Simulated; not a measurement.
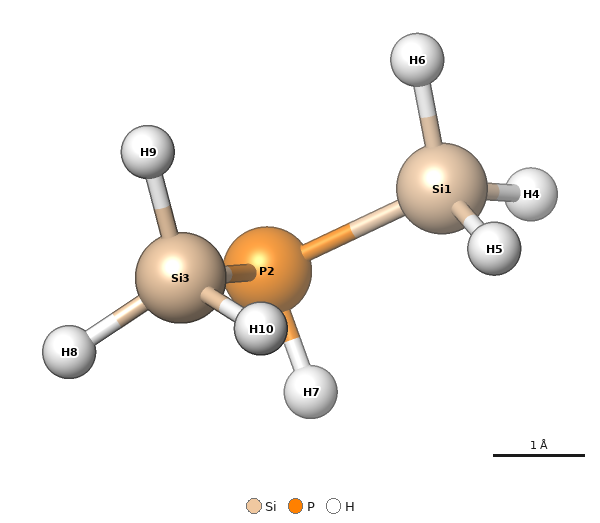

The structure as given in the input (ball-and-stick view, seen at a tilt; atoms are numbered from 1 in the order of the input). Bond lengths as drawn: H–P 1.42 Å, H–Si 1.49 Å and P–Si 2.25 Å.

## What a change does: single-point calculation on Si2PH7

System: Si2PH7.
Method of the first run: RKS wB97M-V/def2-SVP.

The geometry comes from this level: PBE0-D4/def2-TZVP. Text and figures count atoms from 1; the logs count them from 0 in places.

## Input, the first run
```yaml
crystal:
  periodic: [false, false, false]
  atoms:
    - {symbol: Si, position_ang: [-1.293646, 0.738956, -0.772210]}
    - {symbol: P, position_ang: [-0.480899, -1.286939, -0.226869]}
    - {symbol: Si, position_ang: [1.218581, -0.517749, 1.031032]}
    - {symbol: H, position_ang: [-2.304616, 0.573952, -1.848769]}
    - {symbol: H, position_ang: [-0.250310, 1.695041, -1.230141]}
    - {symbol: H, position_ang: [-1.955980, 1.292649, 0.437515]}
    - {symbol: H, position_ang: [0.301302, -1.417242, -1.407677]}
    - {symbol: H, position_ang: [2.134177, -1.647004, 1.338797]}
    - {symbol: H, position_ang: [0.636593, -0.003125, 2.297989]}
    - {symbol: H, position_ang: [1.994807, 0.571461, 0.380323]}
basis:
  gaussian: {orbitals: def2-SVP}
hamiltonian: {xc: {name: wB97M-V}}
output: {orbitals: {seedname: orbitals}}
```

Hardware: 2 CPU threads, shared host.

## Output (the first run)
```
Functional definition: wB97M-V
  parameter omega = 0.3/bohr
  parameter cx = 0.15
  parameter cx01 = 1.007
  parameter cx10 = 0.259
  parameter css00 = 0.443
  parameter css04 = -1.437
  parameter css10 = -4.535
  parameter css20 = -3.390
  parameter css43 = 4.278
  parameter cos00 = 1.000
  parameter cos10 = 1.358
  parameter cos20 = 2.924
  parameter cos21 = -8.812
  parameter cos60 = -1.390
  parameter cos61 = 9.142
  parameter b = 6.0
  parameter c = 0.01
  gx(w, u) = 1 - cx + cx01*u + cx10*w
  gss(w, u) = css00 + css04*u^4 + css10*w + css20*w^2 + css43*w^4*u^3
  gos(w, u) = cos00 + cos10*w + (cos20 + cos21*u)*w^2 + (cos60 + cos61*u)*w^6
  exchange = spin_sum(e_x_unif_sr(omega)*gx(b97_w, b97_u_x)) + cx*exact_x_sr(omega) + exact_x_lr(omega)
  correlation = spin_sum(e_c_pw_mod_same_spin*gss(b97_w, b97_u_same))
      + integral(e_c_pw_mod_opposite_spin*gos(b97_w_opposite, b97_u_opposite)) + vv10(b, c)
854 factors; integrals over basis functions are off by at most 1.1e-3 eV
347 factors; integrals over basis functions are off by at most 7.1e-6 eV
mean field evaluation 1: about -25147.2697 eV, gradient 8.5e0 eV
mean field evaluation 2: about -25147.5557 eV, gradient 2.5e0 eV
mean field evaluation 4: about -25147.5840 eV, gradient 1.5e-1 eV
mean field evaluation 8: about -25147.6121 eV, gradient 4.3e-3 eV
mean field -25147.61212207 eV, -924.1576998225 hartree, gradient 4.6e-5 eV, S^2 0.000000; 0 other end points of the search recorded, 0 dependent functions left out
reference -25147.61216750 eV, -924.1577014919 hartree; 25, 25 occupied and 64, 64 virtual orbitals, 854 factors
Total energy: -25147.61216750 eV, -924.1577014919 hartree
```

The input of the second run differs as follows (lines with − go, lines with + come):
```diff
-  gaussian: {orbitals: def2-SVP}
+  gaussian: {orbitals: "def2-QZVPP.json"}
```

How does the second run compare with the first run?

The total energy of the second run is 223.8 kcal/mol lower, which measures the change of settings and not a stability. The HOMO goes from −9.51 to −9.58 eV. The LUMO goes from 2.17 to 1.21 eV. The basis functions go from 89 to 420.

## Output (the second run)
```
Functional definition: wB97M-V
  parameter omega = 0.3/bohr
  parameter cx = 0.15
  parameter cx01 = 1.007
  parameter cx10 = 0.259
  parameter css00 = 0.443
  parameter css04 = -1.437
  parameter css10 = -4.535
  parameter css20 = -3.390
  parameter css43 = 4.278
  parameter cos00 = 1.000
  parameter cos10 = 1.358
  parameter cos20 = 2.924
  parameter cos21 = -8.812
  parameter cos60 = -1.390
  parameter cos61 = 9.142
  parameter b = 6.0
  parameter c = 0.01
  gx(w, u) = 1 - cx + cx01*u + cx10*w
  gss(w, u) = css00 + css04*u^4 + css10*w + css20*w^2 + css43*w^4*u^3
  gos(w, u) = cos00 + cos10*w + (cos20 + cos21*u)*w^2 + (cos60 + cos61*u)*w^6
  exchange = spin_sum(e_x_unif_sr(omega)*gx(b97_w, b97_u_x)) + cx*exact_x_sr(omega) + exact_x_lr(omega)
  correlation = spin_sum(e_c_pw_mod_same_spin*gss(b97_w, b97_u_same))
      + integral(e_c_pw_mod_opposite_spin*gos(b97_w_opposite, b97_u_opposite)) + vv10(b, c)
1510 factors; their error is unknown
377 factors; integrals over basis functions are off by at most 1.0e-5 eV
mean field evaluation 1: about -25156.7899 eV, gradient 1.2e1 eV
mean field evaluation 2: about -25157.2559 eV, gradient 3.6e0 eV
mean field evaluation 4: about -25157.2997 eV, gradient 2.5e-1 eV
mean field evaluation 8: about -25157.3173 eV, gradient 1.2e-1 eV
mean field evaluation 16: about -25157.3174 eV, gradient 5.9e-5 eV
mean field -25157.31739424 eV, -924.5143619961 hartree, gradient 5.9e-5 eV, S^2 0.000000; 0 other end points of the search recorded, 0 dependent functions left out
reference -25157.31746684 eV, -924.5143646640 hartree; 25, 25 occupied and 395, 395 virtual orbitals, 1510 factors
Total energy: -25157.31746684 eV, -924.5143646640 hartree
```

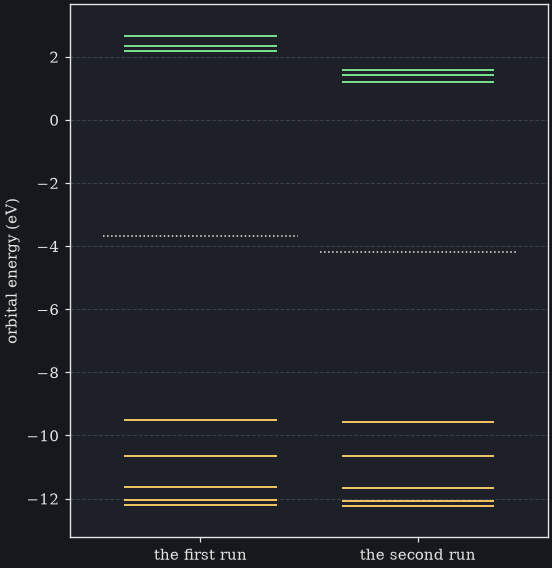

The five highest filled and three lowest empty orbital energies of the two runs; the dotted lines part filled from empty levels. The HOMO–LUMO gap is 11.68 eV in the first run and 10.79 eV in the second run.

## The two runs side by side

```tsv
quantity	the first run	the second run
outcome	converged	converged
total energy (hartree)	−924.157701	−924.514365
HOMO (eV)	−9.51	−9.58
LUMO (eV)	2.17	1.21
basis functions	89	420
wall time (shared host)	6.5 s	37 s
```
